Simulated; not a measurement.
# Quasiparticle gap of HfS2 (1T monolayer), part 2 of 2

How far does one-shot GW move the PBE gap of HfS2 (1T monolayer)?

PBE, then G0W0 on it, plane waves, PAW. Known limits of the many-body steps: not at the basis limit; coarse mesh for a sheet; no spin-orbit coupling.

So far. Step 3 (The PBE band structure): The gap is indirect, with the least direct gap 0.83 eV higher.

## Step 4: One-shot GW

Now the one-shot GW correction: screening in the RPA, then the self-energy of the levels asked for. This step takes PAW set soft_1 files.

This step: G0W0 on PBE, plane waves, PAW; PAW set soft_1.

input.yaml reads:

```yaml
crystal:
  lattice:
    - [3.6221838344, 0.0, 0.0]
    - [-1.8110919172, 3.1369032178, 0.0]
    - [0.0, 0.0, 29.0]
  atoms:
    - { symbol: Hf, position: [0.0, 0.0, 0.5] }
    - { symbol: S, position: [0.3333333333, 0.6666666667, 0.5501038486] }
    - { symbol: S, position: [0.6666666667, 0.3333333333, 0.4498961514] }
  periodic: [true, true, false]
kpoints:
  mp_grid: { grid: [6, 6, 1] }
hamiltonian:
  xc: pbe
  pseudopotentials: { kind: paw, paw: { folder: soft_1 } }
scf:
  occupations: { method: fixed }
  convergence: { dr2_threshold: 1.0e-10 }
gw:
  n_empty_bands: 438
  ecut_chi: 70.0
  qp_bands: [v2, c2]
  qp_kpoints: band_edges
  screening: { model: contour_deformation }
```

The run is started by

```bash
$ dft run input.yaml --threads 3 --pin off --max-ram 92160MiB --backend cuda --events-out ev --progress --plain --runs-dir out --devices 1 --max-vram 13GiB
```

Numbers of over 12 decimals in the logs are rounded to 6 here.

The program printed:

```text
GPUs: using 1 of 1 available (devices: 1).
[...]
GPU FFT provider: cuFFT
GPU libraries: cuBLAS 13.8.2, cuFFT 12.4.0, cuSOLVER 12.3.4
Crystal: 3 atoms, lattice volume = 329.511 Å³
Basis set: ecut = 420 eV, 6337 PW (Γ)
Bands: 23, of which v1, the nominal top of the filled ones, is band 19 counted from 1 (18 counted from 0)
Symmetry: 12 space group operations
[...]
k-points: 7 of 36
[...]
GPU buffer pool allocated for 125000 grid points (all kernels)
[...]
SCF iter   1: F=—  HF=-17531.934596 eV  |F-HF|=—  |Δ(HF+E_count)|=         —  Δρ=2.39e-2  dr2=3.04e0  ethr=3.10e-3  ⟨swp⟩=7.1  Hψ=902  notcnv=0  defer=11
[...]
SCF iter  11: F=-17531.032291 eV  HF=-17531.032291 eV  |F-HF|=0.00e0  |Δ(HF+E_count)|=  3.02e-10  Δρ=6.37e-8  dr2=1.22e-11  ethr=1.00e-12  ⟨swp⟩=12.1  Hψ=1246  notcnv=0
SCF 1 converged in 11 iterations: F = -17531.032291 eV  dr2 = 1.22e-11
[...]
NSCF: frozen V_eff on 7 k-points
the band table was solved once the SCF had ended and its energy, with any forces and stress, was formed, with the checks that follow a solve (1177 applications of the Hamiltonian). They found nothing against the state; the energy, forces and stress were not computed again (output.eigenvalues in the input reference)
[...]
G₀W₀ screening: q 1/7
[... further progress lines ...]
SCF converged after 11 iterations
Free energy (F): -17531.032291 eV
[...]
Internal energy: -17531.032291 eV  (E = F + TS)
E sigma→0 (E₀):  -17531.032291 eV
Fermi energy:    -6.341305 eV
[...]
--- Band table (eV; the first three rows and the last of 7) ---
  k-point 0: bands = [... 15 lower, -8.9665, -7.2547, -6.3413, -6.3413, -4.2907, -4.2907, -3.5761, -1.0319]
  k-point 1: bands = [... 15 lower, -8.8204, -7.8624, -6.9287, -6.8540, -4.4289, -3.5147, -3.0521, -1.4606]
  k-point 2: bands = [... 15 lower, -8.8884, -8.7047, -7.3857, -7.2489, -4.9390, -2.6013, -2.3728, -0.6270]
  k-point 6: bands = [... 15 lower, -9.7984, -8.2331, -8.2331, -8.1521, -3.5360, -2.7289, -2.7289, -0.4102]
--- G₀W₀: contour deformation, 7 samples at zero and on the imaginary axis and 2 off it, 36 q-points, 438 empty bands' worth ---
  eigenvalues of the whole cell's RPA ε∞ on this k-mesh (on a slab, of 1 + 4πα/V) = 1.1558, 3.1394, 3.1394; static W/v taken at q = 0 is 0.526244
  bands read: the sum over 457 bands ends inside a degenerate multiplet in 1 slot, whose members it reads at an even weight; the widest, k=0: bands 457 to 458 (counted from 1) at 1/2 each
  gw.qp_kpoints: band_edges: 7 of 7 stored k-points solved, in 1 pass; an edge of the gap read off the rows below is read off those points alone
    ik  band        ε_KS         Σx   Σc(E_QP)       V_xc       Z   E_QP_lin       E_QP  E_QP is
     0    18     -6.3413   -18.6225     1.7911   -16.3284  0.7286    -6.8523    -6.8442  root
     0    19     -6.3413   -18.6225     1.7911   -16.3284  0.7286    -6.8523    -6.8442  root
     0    20     -4.2907   -10.7609    -4.3808   -15.9051  0.7335    -3.5045    -3.5274  root
     0    21     -4.2907   -10.7609    -4.3808   -15.9051  0.7335    -3.5045    -3.5274  root
     1    18     -6.9287   -18.1293     1.7615   -15.8463  0.7240    -7.4595    -7.4501  root
     1    19     -6.8540   -17.8852     2.1421   -15.1564  0.7169    -7.4537    -7.4406  root
     1    20     -4.4289   -10.4174    -4.1479   -15.2825  0.7348    -3.6922    -3.7117  root
     1    21     -3.5147   -11.2168    -4.5426   -16.5180  0.7194    -2.7298    -2.7560  root
     2    18     -7.3857   -18.3557     2.1252   -15.6450  0.7183    -7.9846    -7.9712  root
     2    19     -7.2489   -18.0169     2.2712   -15.1602  0.7093    -7.8488    -7.8344  root
     2    20     -4.9390   -10.0736    -3.8241   -14.5646  0.7389    -4.2566    -4.2721  root
     2    21     -2.6013   -11.3725    -5.1774   -17.3537  0.7024    -1.7708    -1.7976  root
     3    18     -7.6541   -17.9866     2.4652   -14.8909  0.7030    -8.3038    -8.2846  root
     3    19     -7.3957   -18.5974     2.2840   -15.7051  0.7179    -8.0184    -8.0040  root
     3    20     -5.1225   -10.2409    -3.6509   -14.5447  0.7386    -4.4552    -4.4695  root
     3    21     -2.1979   -11.8302    -5.5101   -18.1857  0.6989    -1.3172    -1.3525  root
     4    18     -7.9248   -17.9170     2.1282   -15.2421  0.7073    -8.4859    -8.4715  root
     4    19     -6.9420   -18.2069     2.2101   -15.4235  0.7143    -7.5279    -7.5153  root
     4    20     -3.9556   -10.3756    -4.4743   -15.5778  0.7241    -3.2049    -3.2277  root
     4    21     -3.7080   -10.7209    -4.0364   -15.4489  0.7238    -2.9975    -3.0163  root
     5    18     -8.3202   -18.2569     2.5519   -15.1225  0.6927    -8.9176    -8.9027  root
     5    19     -7.5988   -18.1463     2.4408   -15.1000  0.7035    -8.2206    -8.2042  root
     5    20     -4.2090   -10.5847    -4.0048   -15.2741  0.7291    -3.5053    -3.5243  root
     5    21     -2.8181   -10.8624    -4.8322   -16.4579  0.7090    -2.0298    -2.0548  root
     6    18     -8.2331   -18.3721     2.6568   -15.1577  0.6788    -8.8038    -8.7905  root
     6    19     -8.1521   -18.1485     2.7547   -14.7276  0.6975    -8.8384    -8.8183  root
     6    20     -3.5360   -10.2892    -4.7812   -15.8182  0.7276    -2.7621    -2.7883  root
     6    21     -2.7289   -10.9504    -4.8450   -16.5577  0.7024    -1.9437    -1.9666  root
```

It took 20 s on 1 × NVIDIA H100 80GB HBM3 (shared by 6 runs) with 3 threads of AMD EPYC 7R13 (Zen 3), shared host; peak memory 1.8 GiB; 28 s of CPU time.

This step gave:

| Property | Result |
| --- | --- |
| bands summed | 457 |
| plane waves in the screening matrix | 477 |
| q-points in the mesh | 36 |
| G0W0 gap on the mesh | 2.375 eV |
| k of the valence top | 0, 0, 0 |
| k of the conduction bottom | 0, -0.5, 0 |
| starting gap on the mesh | 1.219 eV |
| Z at the valence top | 0.7286 |
| Z at the conduction bottom | 0.7386 |
| least direct G0W0 gap on the computed points | 3.317 eV |

The gap on the mesh goes from 1.22 eV to 2.37 eV, a correction of +1.16 eV. Between the two edge states, bare exchange in place of the xc potential would open the gap by 6.60 eV, and correlation takes back 5.44 eV.

Limits: finite bands, cutoff and mesh; coarse mesh for a sheet; no spin-orbit coupling. v1 is the top filled band, c1 the lowest empty one. Levels before and after the correction, in eV, zero at the valence-band top of each column:

```
           conduction bottom  valence top
Kohn-Sham               1.22         0.00
     G0W0               2.37         0.00
```

```
                   level  occupation  energy (eV)
Kohn-Sham        Γ v2-v1           2        0.000
Kohn-Sham        Γ c1-c2           0        2.051
Kohn-Sham  (0 -0.5 0) v2           2       -1.313
Kohn-Sham  (0 -0.5 0) v1           2       -1.054
Kohn-Sham  (0 -0.5 0) c1           0        1.219
Kohn-Sham  (0 -0.5 0) c2           0        4.143
     G0W0        Γ v2-v1           2        0.000
     G0W0        Γ c1-c2           0        3.317
     G0W0  (0 -0.5 0) v2           2       -1.440
     G0W0  (0 -0.5 0) v1           2       -1.160
     G0W0  (0 -0.5 0) c1           0        2.375
     G0W0  (0 -0.5 0) c2           0        5.492
```

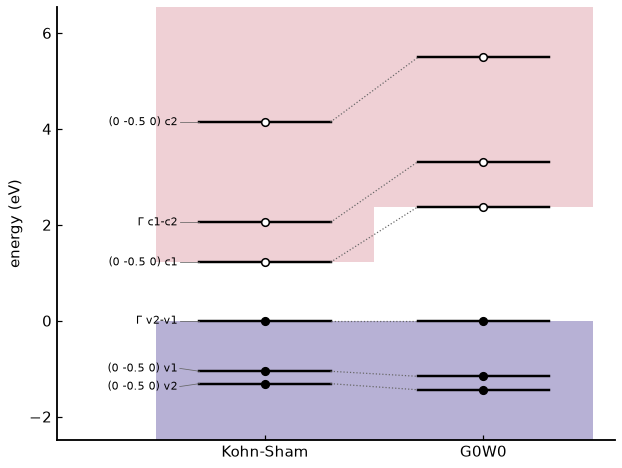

Levels before and after the correction. Shaded: valence and conduction bands. Filled marks are occupied levels, open marks empty ones.

The parts of the quasiparticle energy at the two band edges (eV; QP = start + Σx + Σc − Vxc):

```
 run               edge  start      Σx     Σc     Vxc     Z     QP
G0W0        valence top  -6.34  -18.62   1.79  -16.33  0.73  -6.84
G0W0  conduction bottom  -5.12  -10.24  -3.65  -14.54  0.74  -4.47
```

## Step 5: Spin-orbit coupling

Spin-orbit coupling can split or shift the edges; a non-collinear run measures by how much.

This step: DFT, PBE with spin-orbit coupling, plane waves, PAW; PAW set soft_1.

input.yaml reads:

```yaml
crystal:
  lattice:
    - [3.6221838344, 0.0, 0.0]
    - [-1.8110919172, 3.1369032178, 0.0]
    - [0.0, 0.0, 29.0]
  atoms:
    - { symbol: Hf, position: [0.0, 0.0, 0.5] }
    - { symbol: S, position: [0.3333333333, 0.6666666667, 0.5501038486] }
    - { symbol: S, position: [0.6666666667, 0.3333333333, 0.4498961514] }
  periodic: [true, true, false]
kpoints:
  mp_grid: { grid: [6, 6, 1] }
  band_path:
    path: [[0.0, 0.0, 0.0], [0.5, 0.0, 0.0], [0.3333333333, 0.3333333333, 0.0]]
    npoints: 1
hamiltonian:
  xc: pbe
  pseudopotentials: { kind: paw_fr, paw: { folder: soft_1 } }
scf:
  occupations: { method: fermi_dirac, width: 0.02 }
  n_extra_bands: 10
magnetization:
  noncollinear: true
  spin_orbit: true
output:
  eigenvalues: true
  forces: true
  stress: true
```

The program printed:

```text
[...]
GPUs: using 1 of 1 available (devices: 1).
[...]
non-collinear run that drives no moment, with spin-orbit: no starting moment large enough to seed its density (crystal.atoms[].spin), no starting occupations that ask for one, no magnetisation constraint and no magnetic field, so the semilocal B_xc is pinned to zero
[...]
GPU FFT provider: cuFFT
GPU libraries: cuBLAS 13.8.2, cuFFT 12.4.0, cuSOLVER 12.3.4
Crystal: 3 atoms, lattice volume = 329.511 Å³
Basis set: ecut = 420 eV, 6337 PW (Γ), exchange–correlation on 50×50×400 points (8 copies of the dense FFT grid, shifted against one another)
Bands: 48, of which v1, the nominal top of the filled ones, is band 38 counted from 1 (37 counted from 0)
Symmetry: 12 space group operations + 12 with time reversal
[...]
k-points: 7 of 36
Projection manifold: j_resolved (fully-relativistic pseudo-atomic orbitals)
[...]
GPU buffer pool allocated for 125000 grid points (all kernels)
[...]
SCF iter   1: F=—  HF=-17550.574326 eV  |F-HF|=—  |Δ(HF+E_count)|=         —  Δρ=2.40e-2  dr2=3.05e0  dr2_m=0.00e0 (ungated)  ethr=3.10e-3  |M|=0.00e0 ∫|m|=0.00e0 μB  |m|>n=0.0e0 m-floor=0.0e0 τ_xc=0.0e0  β_m=0.30  ⟨swp⟩=15.9  Hψ=1290  notcnv=0
[...]
SCF iter   8: F=-17549.686931 eV  HF=-17549.686931 eV  |F-HF|=1.73e-8  |Δ(HF+E_count)|=   1.16e-7  Δρ=6.91e-6  dr2=8.25e-8  dr2_m=0.00e0 (ungated)  ethr=2.63e-10  |M|=0.00e0 ∫|m|=0.00e0 μB  |m|>n=0.0e0 m-floor=0.0e0 τ_xc=0.0e0  ⟨swp⟩=20.6  Hψ=1604  notcnv=0
SCF 1 converged in 8 iterations: F = -17549.686931 eV  dr2 = 8.25e-8
[...]
SCF converged after 8 iterations
Magnetization: |M| = 0.0000 μB,  M = (+0.0000, +0.0000, +0.0000) μB
Absolute magnetization: 0.0000 μB (∫|m|)
  site 0: m = (+0.0000, +0.0000, +0.0000) μB, |m| = 0.0000 μB  (R = 1.05 Å)
  site 1: m = (+0.0000, +0.0000, +0.0000) μB, |m| = 0.0000 μB  (R = 1.05 Å)
  site 2: m = (+0.0000, +0.0000, +0.0000) μB, |m| = 0.0000 μB  (R = 1.05 Å)
Free energy (F): -17549.686931 eV
[...]
Internal energy: -17549.686931 eV  (E = F + TS)
E sigma→0 (E₀):  -17549.686931 eV
Fermi energy:    -5.706083 eV
[...]
--- Forces (eV/Å), atoms counted from 1 ---
  atom   1  Hf     0.00000000     0.00000000     0.00000000
  atom   2  S     -0.00000000    -0.00000000     0.06020998
  atom   3  S     -0.00000000     0.00000000    -0.06020998
  max |Σ_I F_I| component: 9.25e-18 eV/Å
--- 2D stress c σ (N/m, compression-positive) ---
        0.971693       0.000000       0.000000
        0.000000       0.971693       0.000000
        0.000000       0.000000       0.000000
  P = ½ c Tr σ = 0.9717 N/m
--- Band table (eV; the first three rows and the last of 7) ---
  k-point 0: bands = [... 34 lower, -6.4074, -6.4074, -6.2736, -6.2736, -4.3132, -4.3132, -4.2797, -4.2797, ... 6 higher]
  k-point 1: bands = [... 34 lower, -6.9618, -6.9618, -6.8172, -6.8172, -4.4268, -4.4268, -3.5294, -3.5294, ... 6 higher]
  k-point 2: bands = [... 34 lower, -7.4213, -7.4213, -7.2123, -7.2123, -4.9327, -4.9327, -2.6402, -2.6402, ... 6 higher]
  k-point 6: bands = [... 34 lower, -8.2245, -8.2245, -8.1211, -8.1211, -3.5411, -3.5411, -2.8359, -2.8359, ... 6 higher]
```

Run time: 6.6 s. Hardware: 1 × NVIDIA H100 80GB HBM3 (shared by 6 runs) with 3 threads; peak memory 1.1 GiB; 8.8 s of CPU time.

This step gave:

```
gap                             : 1.157 eV
valence top at                  : Γ
conduction bottom at            : M
least direct gap                : 1.960 eV
cell height                     : 29.00 Å
thickness between outer atoms   : 2.906 Å
ionisation potential (top face) : 6.274 eV
electron affinity (top face)    : 5.117 eV
```

The gap stands −0.06 eV against PBE.

With spin-orbit coupling the PBE gap goes from 1.219 eV to 1.157 eV, a change of −0.062 eV, read at the same corners and edge points and on the mesh. Added to the G0W0 gap, 2.375 eV, it gives 2.313 eV.

## Step 6: Results

| Item | Value |
| --- | --- |
| PBE gap | 1.22 eV, indirect |
| G0W0 gap on the mesh | 2.37 eV, from k = Γ to k = (0.000, -0.500, 0.000) |
| with the spin-orbit change | 2.31 eV |
| GW settings | 6×6×1 mesh, 438 empty bands, screening to 70 eV, PAW set soft_1 files |
| known limits | not at the basis limit; coarse mesh for a sheet |

In words: The correction moves the gap on the mesh from 1.22 eV to 2.37 eV (+1.16 eV): the valence edge shifts by −0.50 eV and the conduction edge by +0.65 eV on the run's own scale; in a sheet such absolute shifts are far from their band limit. Z is 0.73 and 0.74 at the edges, as usual for well-defined quasiparticles. The GW step took 20 s, about 4.7 times the 4.2 s of the PBE step. The run is at finite bands, cutoff and mesh; with a second rung (194 bands and 38 eV gave 2.30 eV, 457 bands and 70 eV 2.37 eV), a line in one over the bands estimates the limit at 2.43 eV on this mesh. The mesh in the plane is coarse for a sheet; gap and any exciton binding can still move on denser ones.

[Paths, hosts, dates, memory and timing lines, banners, echoed tables and standing remarks are left out of the program output.]

[Logs are printed without paths, hosts, clocks, repeated set-up lines and the standing remarks that a program may print on its own settings, such as how far it seeks lower states.]

[Runs of the session that timed out or met a known fault of the program may be left out.]

[Cells called generated may have been cut or substituted from an entry of the Crystallography Open Database or the Materials Project.]

[Hosts, paths, dates, database ids (printed as entryN), source tags and the programs' standing remarks are cut or masked in the printed files.]
